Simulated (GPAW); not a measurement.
# Cr2NOS MXene monolayer: simulated STM images

Aim: Tersoff-Hamann images of Cr2NOS MXene monolayer at several biases.

Program: GPAW 26.7.0. Level of theory: GPAW, PAW setups; layer in a repeated cell with vacuum, relaxation of atoms and in-plane cell, in the first sound run; inputs show where later runs differ. Results are calculated unless marked as measured.

## (1) The starting structure

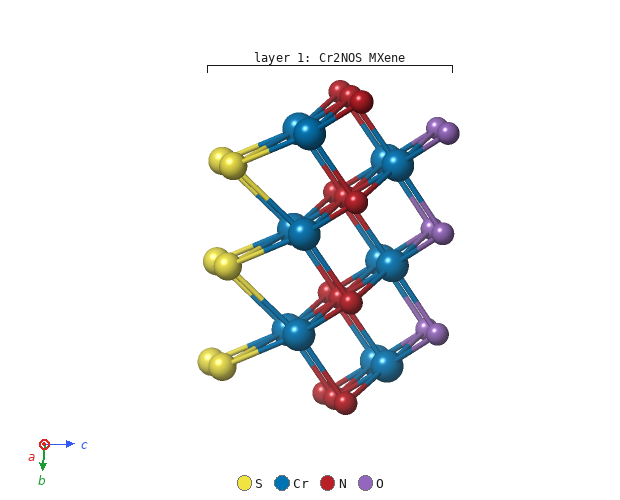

The cell as given, from the side, with the c axis across the page (sulfur yellow, chromium blue, nitrogen red, oxygen purple). 2×3×1 cells are drawn. Some periodic images of atoms are drawn too.

The cell holds 5 atoms: 1 S, 2 Cr, 1 N and 1 O. Cell: a = 2.764 Å, b = 2.764 Å, c = 20.890 Å, α = 90.0°, β = 90.0°, γ = 120.0°. Vacuum lies along c.

## (2) Relaxation

The atoms are relaxed first, since the surface dipole, and with it the work function, follows the positions of the outer layers.

run.py

```python
import json
import numpy as np
from ase import Atoms
from ase.filters import FrechetCellFilter
from ase.optimize import BFGS
from gpaw import GPAW, PW

slab = Atoms(
    ['S', 'Cr', 'N', 'Cr', 'O'],
    positions=[
        [-0.00000, 1.59607, 8.00000],
        [1.38224, 0.79804, 9.65746],
        [0.00000, 0.00000, 10.74824],
        [-0.00000, 1.59607, 11.83903],
        [1.38224, 0.79804, 12.88997]],
    cell=[[2.76448, 0.0, 0.0], [-1.38224, 2.39411, 0.0], [0.0, 0.0, 20.89]],
    pbc=[True, True, True],
    magmoms=[0.0, 2.0, 0.0, 2.0, 0.0])

slab.calc = GPAW(mode=PW(600), xc='PBE', kpts={'size': (12, 12, 1), 'gamma': True},
                 occupations={'name': 'fermi-dirac', 'width': 0.05}, nbands='160%',
                 convergence={'density': 1e-05}, maxiter=200,
                 symmetry={'tolerance': 1e-3}, txt='slab.txt')
result = {}
# The in-plane cell is free; stress needs a cell that repeats along all three vectors
path = []
opt = BFGS(FrechetCellFilter(slab, mask=[1, 1, 0, 0, 0, 1]), maxstep=0.2)
opt.attach(lambda: path.append((slab.get_potential_energy(), slab.positions.tolist(), slab.get_forces().tolist())))
result['relaxed'] = bool(opt.run(fmax=0.02, steps=45))
result['path'] = path
result['cell'] = slab.cell.tolist()
print('in-plane lattice', slab.cell.cellpar().round(4)[[0, 1, 5]])
energy = slab.get_potential_energy()
fermi = slab.calc.get_fermi_level()
v = slab.calc.get_electrostatic_potential().mean((0, 1)) - fermi
n = slab.calc.get_pseudo_density().mean((0, 1))
L = slab.cell[2, 2]
z = np.arange(len(v)) * L / len(v)
low, high = slab.positions[:, 2].min(), slab.positions[:, 2].max()
below, above = np.interp([low - 5.8, high + 5.8], z, v)
slopes = [np.interp(x, z, np.gradient(v, z)) for x in (low - 5.8, high + 5.8)]
eps = np.array([[slab.calc.get_eigenvalues(k, s) for k in range(len(slab.calc.get_ibz_k_points()))]
                for s in range(slab.calc.get_number_of_spins())]) - fermi
top, bottom = eps[eps < 0].max(), eps[eps > 0].min()
dipole = slab.get_dipole_moment()[2]
print(f'energy {energy:.4f} eV, Fermi level {fermi:.4f} eV, dipole {dipole:.5f} e A')
print(f'potential 5.8 A off the faces, from the Fermi level: lower {below:.4f} eV, upper {above:.4f} eV')
print(f'slope of the potential there: lower {slopes[0]:.5f}, upper {slopes[1]:.5f} eV/A')
print(f'nearest levels on the mesh: {top:.4f} and {bottom:.4f} eV')
print('magnetic moment', round(slab.get_magnetic_moment(), 3))
result.update(energy=energy, fermi=fermi, dipole=dipole, below=below, above=above, slopes=slopes, edges=[top, bottom],
              z=z.tolist(), v=v.tolist(), n=n.tolist(), positions=slab.positions.tolist(),
              forces=slab.get_forces(apply_constraint=False).tolist(), moments=slab.get_magnetic_moments().tolist())
json.dump(result, open('result.json', 'w'))
```

The run is started by

```bash
> OMP_NUM_THREADS=1 OPENBLAS_NUM_THREADS=1 python run.py
```

The program printed:

```text
Step          Energy          fmax
BFGS:    0      -39.134261        2.787099
BFGS:    1      -39.402362        1.840083
BFGS:    2      -39.928750        0.815448
BFGS:    3      -40.023384        0.533539
BFGS:    4      -40.056481        0.384946
BFGS:    5      -40.067627        0.161682
BFGS:    6      -40.071293        0.174027
BFGS:    7      -40.074615        0.213804
BFGS:    8      -40.081077        0.197474
BFGS:    9      -40.091415        0.196716
BFGS:   10      -40.101804        0.182330
BFGS:   11      -40.105699        0.094940
BFGS:   12      -40.106112        0.046683
BFGS:   13      -40.105843        0.026158
BFGS:   14      -40.105815        0.008861
in-plane lattice [  2.915   2.915 120.   ]
energy -40.0920 eV, Fermi level -0.4718 eV, dipole -0.09741 e A
potential 5.8 A off the faces, from the Fermi level: lower 5.4778 eV, upper 5.9784 eV
slope of the potential there: lower -0.11525, upper -0.11428 eV/A
nearest levels on the mesh: -0.0474 and 0.0086 eV
magnetic moment 3.018
```

It took 52 min on 1 thread of Arm Neoverse V1, shared host; peak memory 0.81 GiB.

Numbers from this step:

```yaml
dipole_along_the_normal: -0.09741 e·Å
levels_nearest_the_fermi_level_on_the_mesh: -0.04737, 0.008620 eV from the Fermi level
site_moments: -0.02549, 0.4535, -0.005406, 2.452, -0.01982 μB
sum_of_the_site_moments: 2.855 μB
```

The electrostatic potential energy of an electron (without an applied field's), less the Fermi level, planar mean oscillates, so the rows of the table below give means over windows of 1 Å about each position, cut where the curve ends. Its maxima inside the range that stand out by 2 % of the span (Å: eV): 8.8: -5.68, 10.3: -7.74, 11.2: -5.43, 12.5: -11.1, 14.8: 6.40. Its minima: 8.0: -23.8, 9.6: -18.3, 10.7: -14.2, 12.0: -18.2, 12.9: -12.9.

Table of electrostatic potential energy of an electron (without an applied field's), less the Fermi level, planar mean by z; means over each step:

| z (Å) | electrostatic potential energy of an electron (without an applied field's), less the Fermi level, planar mean (eV) |
| --- | --- |
| 0 | 5.70 |
| 1 | 5.61 |
| 2 | 5.50 |
| 3 | 5.38 |
| 4 | 5.27 |
| 5 | 5.15 |
| 6 | 4.87 |
| 7 | 1.01 |
| 8 | -16.8 |
| 9 | -10.1 |
| 10 | -12.1 |
| 11 | -9.20 |
| 12 | -14.8 |
| 13 | -7.32 |
| 14 | 5.65 |
| 15 | 6.38 |
| 16 | 6.29 |
| 17 | 6.17 |
| 18 | 6.06 |
| 19 | 5.95 |
| 20 | 5.83 |

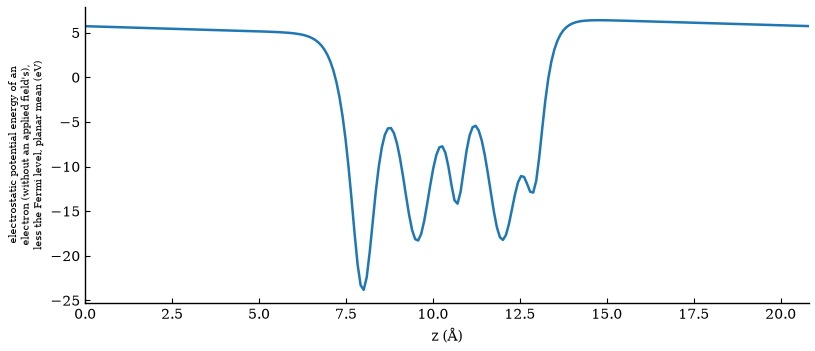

Electrostatic potential energy of an electron (without an applied field's), less the Fermi level, planar mean against z.

The pseudo valence density, planar mean oscillates, so the rows of the table below give means over windows of 1 Å about each position, cut where the curve ends. Its maxima inside the range that stand out by 2 % of the span (Å: e/Å³): 7.7: 0.483, 8.4: 0.567, 9.6: 0.641, 10.6: 0.784, 12.9: 1.05. Its minima: 8.0: 0.451, 9.1: 0.456, 9.9: 0.549, 11.5: 0.447.

Table of pseudo valence density, planar mean by z; means over each step:

| z (Å) | pseudo valence density, planar mean (e/Å³) |
| --- | --- |
| 4 | 1.7e-5 |
| 5 | 4.0e-4 |
| 6 | 0.00980 |
| 7 | 0.181 |
| 8 | 0.494 |
| 9 | 0.509 |
| 10 | 0.619 |
| 11 | 0.636 |
| 12 | 0.626 |
| 13 | 0.788 |
| 14 | 0.0759 |
| 15 | 0.00166 |
| 16 | 4.6e-5 |

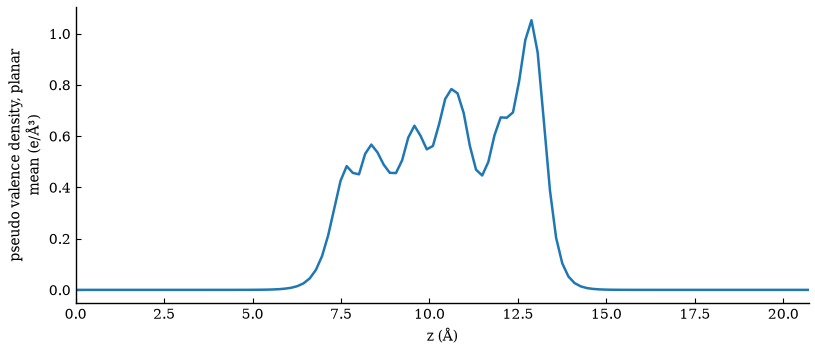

Pseudo valence density, planar mean, plotted against z.

Site moment by atom:

| atom | site moment (μB) |
| --- | --- |
| S1 | -0.03 |
| Cr2 | 0.45 |
| N3 | -0.01 |
| Cr4 | 2.45 |
| O5 | -0.02 |

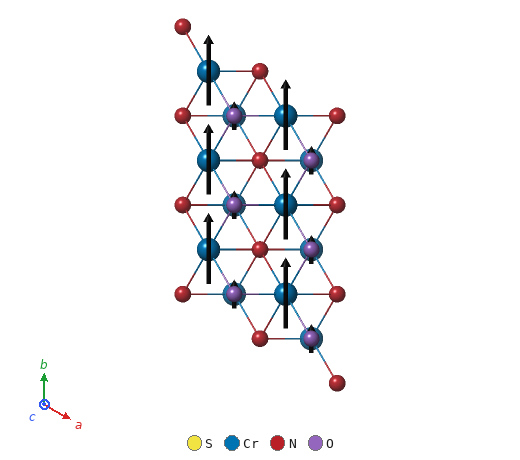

Site moment as arrows, the longest 2.45 μB. Up and down stand for the sign. Arrows give size and sign along the axis of quantisation, drawn up and down the page. Each arrow also spans its atom, so small moments look longer than they are. S lies hidden behind other atoms in this view. 2×3×1 cells are drawn. Some periodic images of atoms are drawn too.

The relaxation lowered the energy of the cell by 0.977 eV (energies extrapolated to zero smearing; the optimiser's log prints free energies). The largest force left on a free atom is 0.0089 eV/Å.

(Part 1 of 2 ends here.)

[Logs are printed without paths, hosts, clocks, repeated set-up lines and the standing remarks that a program may print on its own settings, such as how far it seeks lower states.]

[Hosts, paths, dates, database ids (printed as entryN), source tags and the programs' standing remarks are cut or masked in the printed files.]
